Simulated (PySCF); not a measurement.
Excited-state calculation of C5H2F3O3 (charge −1)

The run: excited-state calculation of C5H2F3O3, charge −1, SMILES [O-]c1occc1OC(F)(F)F. Method and program: TDDFT CAM-B3LYP/def2-SVPD, vertical, IEF-PCM dichloromethane (non-equilibrium linear response), core orbitals frozen in the response (PySCF 2.14.0).

The geometry comes from this level: GFN2-xTB. It belongs to a series of runs on one base structure; here: solvent dichloromethane; CAM-B3LYP/def2-SVPD; 6 states.

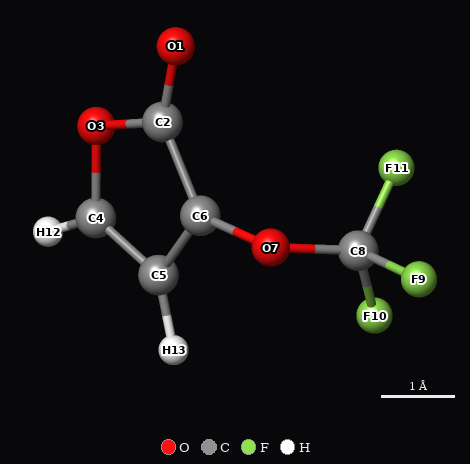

**Figure 1.** The structure (ball-and-stick view, seen at a tilt; atoms are numbered from 1 in the order of the input).

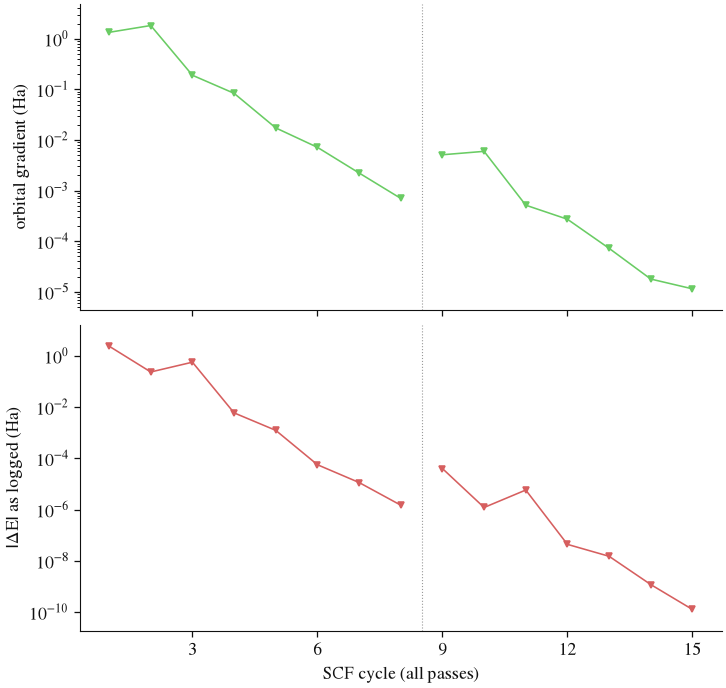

**Figure 2.** Convergence of the self-consistent field: orbital gradient and size of the energy change against the SCF cycle. The dotted line marks the change from a coarse to the final integration grid. The first 8 cycles use a coarse grid, the final grid takes over at cycle 9, and the field converges after 15 cycles in all.

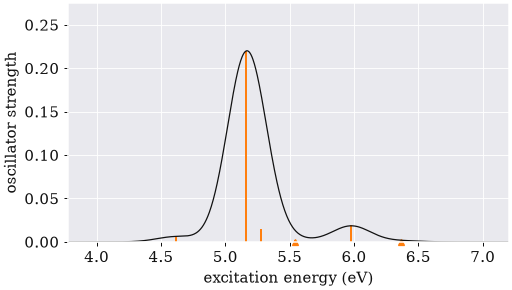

**Figure 3.** Computed excitations as sticks (degenerate states added up, dark ones marked on the axis), with a Gaussian envelope of 0.35 eV full width at half maximum, scaled to the tallest. Of the 6 states the lowest lies at 4.62 eV (f = 0.006); the strongest line is at 5.16 eV, or 240 nm (f = 0.220).

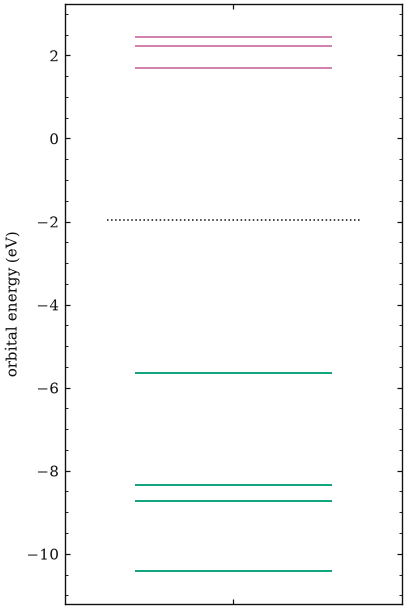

**Figure 4.** Orbital energies near the frontier; the dotted line parts filled from empty levels, and levels within 0.02 eV of each other stand side by side. Highest filled −5.64 eV, lowest empty 1.69 eV, 7.33 eV apart.

The input and output of the run follow.

Input:
```
{"job": {"kind": "uv", "xc": "CAM-B3LYP", "basis": "def2-SVPD", "solvent": "dichloromethane", "nstates": 6, "ntriplets": 0, "tda": false}, "charge": -1, "multiplicity": 1}
O     -0.735935     2.520964    -0.144969
C     -0.944097     1.312687    -0.027477
O     -2.192361     0.768735    -0.334403
C     -2.147662    -0.582940    -0.112877
C     -0.924975    -0.956709     0.331789
C     -0.160438     0.230005     0.402199
O      1.209570     0.301909     0.848984
C      2.081768    -0.013800    -0.044438
F      3.332319     0.109164     0.458539
F      2.029152    -1.310253    -0.480824
F      2.089837     0.703444    -1.186879
H     -3.045074    -1.135569    -0.311649
H     -0.596493    -1.947150     0.584277
```

The first line tells a small driver script what to run in PySCF; the rest is the geometry in Å.

Launched with:
```bash
OMP_NUM_THREADS=1 python <driver script> task.json out
```

What the program printed:
```
coarse grid: 13192 points
cycle   1  E = -715.8614776291  dE =  2.410e+00  |g| = 1.343e+00  |ddm| = 6.555e+00
cycle   2  E = -715.6251278786  dE =  2.363e-01  |g| = 1.831e+00  |ddm| = 3.755e+00
cycle   3  E = -716.1951044388  dE = -5.700e-01  |g| = 1.905e-01  |ddm| = 2.250e+00
cycle   4  E = -716.2010931279  dE = -5.989e-03  |g| = 8.371e-02  |ddm| = 3.122e-01
cycle   5  E = -716.2023376933  dE = -1.245e-03  |g| = 1.735e-02  |ddm| = 1.064e-01
cycle   6  E = -716.2023944357  dE = -5.674e-05  |g| = 7.171e-03  |ddm| = 3.243e-02
cycle   7  E = -716.2024059015  dE = -1.147e-05  |g| = 2.231e-03  |ddm| = 1.233e-02
cycle   8  E = -716.2024073984  dE = -1.497e-06  |g| = 7.019e-04  |ddm| = 4.949e-03
final grid: 135224 points
cycle   9  E = -716.3299052567  dE = -4.024e-05  |g| = 5.111e-03  |ddm| = 9.633e-02
cycle  10  E = -716.3299040406  dE =  1.216e-06  |g| = 5.970e-03  |ddm| = 1.283e-02
cycle  11  E = -716.3299098750  dE = -5.834e-06  |g| = 5.154e-04  |ddm| = 6.017e-03
cycle  12  E = -716.3299099192  dE = -4.420e-08  |g| = 2.718e-04  |ddm| = 1.109e-03
cycle  13  E = -716.3299099343  dE = -1.514e-08  |g| = 7.234e-05  |ddm| = 4.756e-04
cycle  14  E = -716.3299099355  dE = -1.194e-09  |g| = 1.788e-05  |ddm| = 1.386e-04
cycle  15  E = -716.3299099357  dE = -1.273e-10  |g| = 1.145e-05  |ddm| = 6.120e-05
converged SCF energy = -716.3299099357

Static polarisability (au): isotropic 98.477, principal 71.149 107.196 117.084

Singlet excitations
state   eV       nm        f      main configurations
  1   4.6180    268.5   0.00643   H->L 0.80, H->L+1 0.11
  2   5.1629    240.1   0.22015   H->L+3 0.91
  3   5.2740    235.1   0.01469   H->L+1 0.52, H->L+2 0.34
  4   5.5401    223.8   0.00231   H->L+2 0.58, H->L+1 0.24
  5   5.9784    207.4   0.01942   H->L+4 0.73, H->L+8 0.11
  6   6.3630    194.9   0.00138   H->L+6 0.33, H->L+9 0.17, H->L+7 0.14
```

Key numbers:

- outcome: converged
- total energy: −716.329910 hartree
- HOMO: −5.64 eV
- LUMO: 1.69 eV
- mean polarisability: 98.48 a.u.
- lowest excitation: 4.62 eV
- hardware: 1 CPU thread, shared host
- wall time: 2.5 min
- peak memory: 1.3 GiB

Settings chosen away from the usual ones: solvent dichloromethane; CAM-B3LYP/def2-SVPD; 6 states.
